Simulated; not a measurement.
Run report: C₂H₇FOSi, nudged elastic band (part 2 of 2)

Continued. System: C₂H₇FOSi. Method: RKS revPBE-D4/def2-SVP. It belongs to a series of runs on one base structure; here: band between the two ends.

Geometry of the input (Å):
```
Si 0.1360  -0.3242  -0.3272
F  1.3123  -0.4123  -1.4887
O  -0.7305  -1.7635  -0.3960
H  -0.4270  -2.3913  -1.0730
C  0.9637  -0.1531  1.3438
C  -0.9837  1.1222  -0.7285
H  1.5236  0.8016  1.4177
H  1.6711  -0.9874  1.5259
H  0.2035  -0.1687  2.1520
H  -1.4528  0.9992  -1.7259
H  -1.7968  1.2000  0.0230
H  -0.4196  2.0775  -0.7231
```

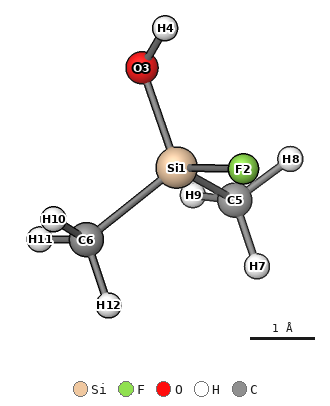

Fig. 1: The structure as given in the input (ball-and-stick view, seen at a tilt; atoms are numbered from 1 in the order of the input).

```
Total energy: -14822.26742104 eV, -544.7082808294 hartree
Atom 0 at     0.134383    -0.325633    -0.325959 Å, force    -0.006279     0.001164     0.011862 eV/Å
Atom 1 at     1.308059    -0.419954    -1.489686 Å, force    -0.000820     0.004189     0.000574 eV/Å
Atom 2 at    -0.733917    -1.765067    -0.390011 Å, force     0.002952    -0.001902    -0.000724 eV/Å
Atom 3 at    -0.433622    -2.391497    -1.070017 Å, force    -0.004201    -0.001617     0.000116 eV/Å
Atom 4 at     0.965866    -0.150940     1.342411 Å, force     0.001184    -0.000795    -0.004002 eV/Å
Atom 5 at    -0.983620     1.121425    -0.728116 Å, force    -0.001489    -0.002991    -0.004446 eV/Å
Atom 6 at     1.523354     0.805658     1.411825 Å, force     0.002356    -0.000197     0.001649 eV/Å
Atom 7 at     1.676851    -0.982668     1.522069 Å, force     0.001387     0.000919     0.001709 eV/Å
Atom 8 at     0.210315    -0.166988     2.155043 Å, force     0.000319    -0.000202    -0.004020 eV/Å
Atom 9 at    -1.430492     1.011195    -1.736950 Å, force     0.001558     0.004076    -0.001173 eV/Å
Atom 10 at    -1.813088     1.185584     0.006344 Å, force     0.002467    -0.003703    -0.001531 eV/Å
Atom 11 at    -0.424186     2.078885    -0.696952 Å, force     0.000567     0.001060    -0.000014 eV/Å
Dipole moment:    -0.055237     0.042203     0.073786 e Å
this run last wrote the band of iteration 14 to [file]
```

### The last band as extended XYZ (Å, eV, eV/Å)
```
12
Properties=species:S:1:pos:R:3:forces:R:3 image=0 energy=-14822.26709
Si    0.1360   -0.3242   -0.3272    0.0090   0.0281   0.0085
F     1.3123   -0.4123   -1.4887    0.0003  -0.0029  -0.0030
O    -0.7305   -1.7635   -0.3960   -0.0106  -0.0164   0.0035
H    -0.4270   -2.3913   -1.0730   -0.0004  -0.0057  -0.0052
C     0.9637   -0.1531    1.3438   -0.0080  -0.0041  -0.0069
C    -0.9837    1.1222   -0.7285   -0.0026  -0.0071   0.0031
H     1.5236    0.8016    1.4177    0.0010   0.0026   0.0001
H     1.6711   -0.9874    1.5259    0.0008   0.0015  -0.0010
H     0.2035   -0.1687    2.1520    0.0040   0.0014   0.0015
H    -1.4528    0.9992   -1.7259    0.0068   0.0037   0.0037
H    -1.7968    1.2000    0.0230    0.0021   0.0006  -0.0079
H    -0.4196    2.0775   -0.7231   -0.0024  -0.0018   0.0035
12
Properties=species:S:1:pos:R:3:forces:R:3 image=1 energy=-14822.26738
Si    0.1344   -0.3256   -0.3260   -0.0063   0.0012   0.0119
F     1.3081   -0.4200   -1.4897   -0.0008   0.0042   0.0006
O    -0.7339   -1.7651   -0.3900    0.0030  -0.0019  -0.0007
H    -0.4336   -2.3915   -1.0700   -0.0042  -0.0016   0.0001
C     0.9659   -0.1509    1.3424    0.0012  -0.0008  -0.0040
C    -0.9836    1.1214   -0.7281   -0.0015  -0.0030  -0.0044
H     1.5234    0.8057    1.4118    0.0024  -0.0002   0.0016
H     1.6769   -0.9827    1.5221    0.0014   0.0009   0.0017
H     0.2103   -0.1670    2.1550    0.0003  -0.0002  -0.0040
H    -1.4305    1.0112   -1.7369    0.0016   0.0041  -0.0012
H    -1.8131    1.1856    0.0063    0.0025  -0.0037  -0.0015
H    -0.4242    2.0789   -0.6970    0.0006   0.0011   0.0000
12
Properties=species:S:1:pos:R:3:forces:R:3 image=2 energy=-14822.27016
Si    0.1435   -0.3296   -0.3193    0.0025   0.0066  -0.0013
F     1.3118   -0.4109   -1.4891    0.0050   0.0022  -0.0029
O    -0.6894   -1.7900   -0.3542    0.0051  -0.0160   0.0246
H    -0.4997   -2.3560   -1.1212   -0.0203   0.0179  -0.0254
C     0.9678   -0.1450    1.3495    0.0034  -0.0020   0.0017
C    -0.9823    1.1109   -0.7322    0.0059  -0.0063   0.0015
H     1.5223    0.8129    1.4198   -0.0006   0.0041   0.0013
H     1.6796   -0.9758    1.5304    0.0009   0.0038   0.0039
H     0.2097   -0.1635    2.1595   -0.0011   0.0017   0.0035
H    -1.4277    1.0006   -1.7417    0.0015  -0.0035  -0.0024
H    -1.8121    1.1770    0.0016   -0.0005  -0.0047  -0.0024
H    -0.4237    2.0693   -0.7032   -0.0017  -0.0039  -0.0021
12
Properties=species:S:1:pos:R:3:forces:R:3 image=3 energy=-14822.27693
Si    0.1543   -0.3337   -0.3153    0.0075  -0.0053   0.0106
F     1.3205   -0.4035   -1.4876    0.0080   0.0093  -0.0046
O    -0.6474   -1.8112   -0.3261    0.0139  -0.0185   0.0309
H    -0.5811   -2.3154   -1.1543   -0.0416   0.0262  -0.0395
C     0.9695   -0.1425    1.3559    0.0038   0.0075   0.0002
C    -0.9779    1.1010   -0.7374   -0.0003  -0.0114  -0.0013
H     1.5234    0.8158    1.4234    0.0005   0.0048   0.0072
H     1.6803   -0.9730    1.5409    0.0027   0.0043   0.0042
H     0.2088   -0.1583    2.1634   -0.0011   0.0031   0.0018
H    -1.4246    0.9895   -1.7464    0.0039  -0.0083  -0.0021
H    -1.8067    1.1716   -0.0028    0.0020  -0.0082  -0.0036
H    -0.4193    2.0597   -0.7137    0.0007  -0.0035  -0.0039
12
Properties=species:S:1:pos:R:3:forces:R:3 image=4 energy=-14822.28577
Si    0.1651   -0.3396   -0.3111    0.0211   0.0058   0.0146
F     1.3326   -0.3989   -1.4828    0.0024   0.0120   0.0009
O    -0.6159   -1.8278   -0.3065    0.0226  -0.0242   0.0072
H    -0.6732   -2.2698   -1.1708   -0.0552   0.0306  -0.0206
C     0.9725   -0.1409    1.3622   -0.0001   0.0103   0.0003
C    -0.9711    1.0901   -0.7442    0.0064  -0.0168  -0.0127
H     1.5266    0.8176    1.4248    0.0008   0.0037   0.0071
H     1.6823   -0.9703    1.5545    0.0038   0.0009   0.0049
H     0.2086   -0.1504    2.1666    0.0000   0.0016   0.0028
H    -1.4166    0.9734   -1.7532    0.0010  -0.0085  -0.0019
H    -1.7999    1.1682   -0.0108   -0.0033  -0.0108   0.0012
H    -0.4112    2.0484   -0.7287    0.0007  -0.0046  -0.0038
12
Properties=species:S:1:pos:R:3:forces:R:3 image=5 energy=-14822.29444
Si    0.1833   -0.3388   -0.3116    0.0280   0.0020  -0.0018
F     1.3563   -0.3578   -1.4796   -0.0048   0.0133   0.0143
O    -0.5619   -1.8449   -0.3154    0.0220  -0.0157   0.0023
H    -0.7346   -2.2223   -1.1950   -0.0502   0.0286  -0.0095
C     0.9771   -0.1387    1.3672   -0.0026   0.0076   0.0063
C    -0.9787    1.0711   -0.7424   -0.0055  -0.0081  -0.0081
H     1.5172    0.8273    1.4367    0.0012   0.0000   0.0046
H     1.6978   -0.9583    1.5600    0.0048  -0.0009   0.0056
H     0.2087   -0.1619    2.1672    0.0042   0.0000  -0.0021
H    -1.4209    0.9510   -1.7526    0.0009  -0.0083  -0.0026
H    -1.8096    1.1348   -0.0097    0.0024  -0.0122  -0.0043
H    -0.4346    2.0385   -0.7249   -0.0002  -0.0061  -0.0048
12
Properties=species:S:1:pos:R:3:forces:R:3 image=6 energy=-14822.30141
Si    0.1984   -0.3392   -0.3110    0.0076   0.0045  -0.0018
F     1.3792   -0.3360   -1.4702    0.0086   0.0099   0.0055
O    -0.5348   -1.8507   -0.3232    0.0140  -0.0140   0.0017
H    -0.8201   -2.1693   -1.1969   -0.0351   0.0232  -0.0024
C     0.9808   -0.1433    1.3734    0.0004   0.0029   0.0020
C    -0.9747    1.0602   -0.7478   -0.0017  -0.0058  -0.0012
H     1.5198    0.8229    1.4470    0.0031  -0.0003   0.0038
H     1.7019   -0.9621    1.5691    0.0027  -0.0006   0.0031
H     0.2081   -0.1685    2.1689    0.0013  -0.0002  -0.0012
H    -1.4135    0.9351   -1.7590    0.0027  -0.0099  -0.0035
H    -1.8076    1.1196   -0.0173   -0.0002  -0.0075  -0.0026
H    -0.4374    2.0313   -0.7329   -0.0033  -0.0022  -0.0034
12
Properties=species:S:1:pos:R:3:forces:R:3 image=7 energy=-14822.30573
Si    0.2121   -0.3383   -0.3103    0.0004  -0.0030  -0.0026
F     1.4006   -0.3167   -1.4609    0.0078   0.0053   0.0000
O    -0.5138   -1.8533   -0.3300    0.0048  -0.0032  -0.0017
H    -0.9042   -2.1163   -1.1815   -0.0150   0.0135   0.0026
C     0.9891   -0.1463    1.3767    0.0022   0.0026   0.0009
C    -0.9737    1.0484   -0.7541    0.0005  -0.0010   0.0025
H     1.5317    0.8178    1.4524    0.0017  -0.0012   0.0022
H     1.7078   -0.9669    1.5740    0.0000  -0.0014   0.0000
H     0.2142   -0.1701    2.1699    0.0000   0.0009   0.0014
H    -1.4076    0.9142   -1.7665    0.0036  -0.0078  -0.0005
H    -1.8095    1.1023   -0.0266   -0.0015  -0.0042  -0.0026
H    -0.4467    2.0251   -0.7432   -0.0045  -0.0004  -0.0023
12
Properties=species:S:1:pos:R:3:forces:R:3 image=8 energy=-14822.30710
Si    0.2256   -0.3328   -0.3097   -0.0002  -0.0013  -0.0005
F     1.4192   -0.2886   -1.4541    0.0005   0.0004  -0.0002
O    -0.4897   -1.8527   -0.3392    0.0007  -0.0016   0.0011
H    -0.9606   -2.0711   -1.1621    0.0005   0.0019  -0.0002
C     1.0020   -0.1447    1.3782   -0.0012  -0.0006   0.0002
C    -0.9824    1.0332   -0.7572   -0.0008   0.0011   0.0001
H     1.5600    0.8108    1.4517    0.0001  -0.0003  -0.0004
H     1.7084   -0.9756    1.5778   -0.0007   0.0001  -0.0002
H     0.2265   -0.1552    2.1710    0.0009   0.0010   0.0001
H    -1.3974    0.8909   -1.7767    0.0001  -0.0001   0.0001
H    -1.8305    1.0628   -0.0427    0.0001   0.0000  -0.0001
H    -0.4813    2.0230   -0.7369    0.0000  -0.0005   0.0001
```

### Summary

| quantity | value |
| --- | --- |
| outcome | converged |
| highest image above the start | 0.000 eV |
| highest image above the end | 0.040 eV |
| hardware | 2 threads of Arm Neoverse V2, 24 GiB of memory available, shared host |
| wall time | 3.1 min (CPU time 6 min) |
| peak memory | 0.16 GiB |

Whether the highest image is a saddle point, and of what order, was not checked.
